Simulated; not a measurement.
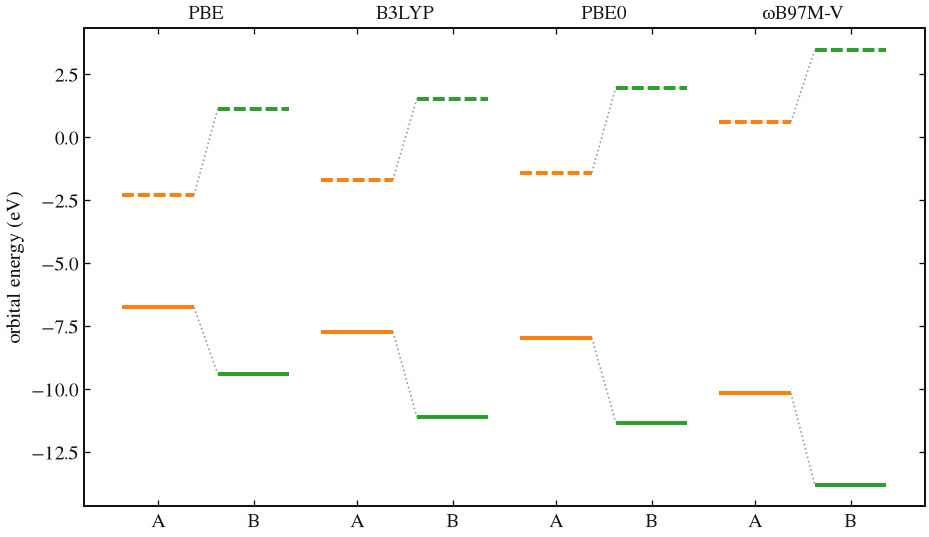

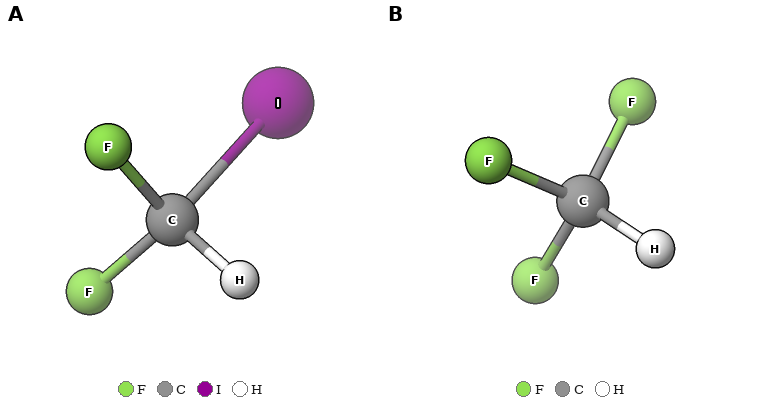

One change: A, CHF₂I (SMILES FC(F)I), becomes B, CHF₃ (SMILES FC(F)F). I on C is replaced by F. HOMO (solid) and LUMO (dashed) computed in def2-TZVPP at PBE0-D4/def2-TZVP geometries, both minima by their frequencies, gas phase. Empty levels above zero depend strongly on the basis.

**What does the change do to HOMO and LUMO?**

PBE: the HOMO falls by 2.67 eV, the LUMO rises by 3.43 eV, and the separation goes from 4.46 to 10.56 eV. B3LYP: the HOMO falls by 3.39 eV, the LUMO rises by 3.22 eV, and the separation goes from 6.04 to 12.64 eV. PBE0: the HOMO falls by 3.37 eV, the LUMO rises by 3.37 eV, and the separation goes from 6.56 to 13.31 eV. ωB97M-V: the HOMO falls by 3.64 eV, the LUMO rises by 2.85 eV, and the separation goes from 10.76 to 17.25 eV.

**Do the functionals agree on the effect?**

They agree on the direction for both levels; the HOMO shift lies between −3.64 and −2.67 eV and the LUMO shift between 2.85 and 3.43 eV, while the separations themselves differ by up to 6.7 eV between functionals.

Known limits of this run: core potentials past krypton; spin-orbit coupling is left out, and with I it can shift these values.
